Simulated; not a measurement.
# CO: single-point calculation

- system: CO
- method: B2PLYP/6-31G*, RKS

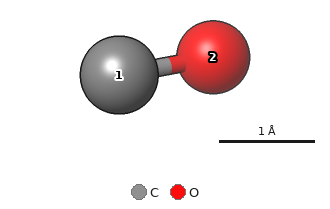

Figure 1. The structure as given in the input (ball-and-stick view, seen at an oblique angle; atoms are numbered from 1 in the order of the input). Bond lengths as drawn: C–O 1.12 Å.

**Input**
```yaml
crystal:
  periodic: [false, false, false]
  atoms:
    - {symbol: C, position_ang: [0.479900, -0.155100, 0.247200]}
    - {symbol: O, position_ang: [-0.479900, 0.155100, -0.247200]}
basis:
  gaussian:
    orbitals: "6-31G*"
    ghost_atoms: [{symbol: B, position_ang: [-3.505550, -1.330120, 2.462380]}, {symbol: C, position_ang: [-2.554500, -0.487800, 3.299830]}, {symbol: N, position_ang: [-1.833360, 0.151120, 3.934890]}, {symbol: H, position_ang: [-3.132290, -2.381750, 2.052960]}, {symbol: H, position_ang: [-4.596550, -0.914430, 2.239800]}]
hamiltonian: {xc: {name: B2PLYP}}
correlation: {frozen_orbitals: {C: 1, O: 1}}
```

Run as:
```bash
dft run job.yaml --threads 1 --pin off --max-ram 2610MiB --events-out events.jsonl --progress --plain --runs-dir runs
```

**The program's output**
```
Functional definition: B2PLYP
  name "B2PLYP"
  parameter a = 0.53
  parameter c = 0.27
  exchange = (1 - a)*b88_x + a*exact_x
  correlation = (1 - c)*lyp_c + c*(mp2_os + mp2_ss)
571 factors; integrals over basis functions are off by at most 2.1e-3 eV
mean field evaluation 1: about -3076.9784 eV, gradient 2.7e1 eV
mean field evaluation 2: about -3076.9818 eV, gradient 2.7e1 eV
mean field evaluation 4: about -3078.1610 eV, gradient 1.9e0 eV
mean field evaluation 8: about -3078.1688 eV, gradient 4.0e-3 eV
mean field -3078.16884461 eV, -113.1206185816 hartree, gradient 3.2e-6 eV, S^2 0.000000; 0 other end points of the search recorded, 0 dependent functions left out
2 core orbitals not correlated: weight in the atoms' cores, before any rotation towards them, 1.000 or more for the frozen orbitals, at most 0.000 for the correlated occupied ones
reference -3078.16893027 eV, -113.1206217294 hartree; 5, 5 occupied and 72, 72 virtual orbitals, 571 factors
second order -9.61791744 eV of doubles, -0.00000000 eV of singles
Total energy: -3080.76576798 eV, -113.2160537550 hartree
```

**Results in brief**

```json
{"quantity": "outcome", "value": "converged"}
{"quantity": "total energy", "value": "−113.216054 hartree"}
{"quantity": "SCF energy", "value": "−113.120622 hartree"}
{"quantity": "basis functions", "value": "79"}
{"quantity": "SCF solution under orbital rotations", "value": "stable"}
{"quantity": "hardware", "value": "1 thread of Intel Xeon @ 2.70GHz, 189 GiB of memory available, shared host"}
{"quantity": "wall time", "value": "1.4 s"}
{"quantity": "peak memory", "value": "0.11 GiB"}
```
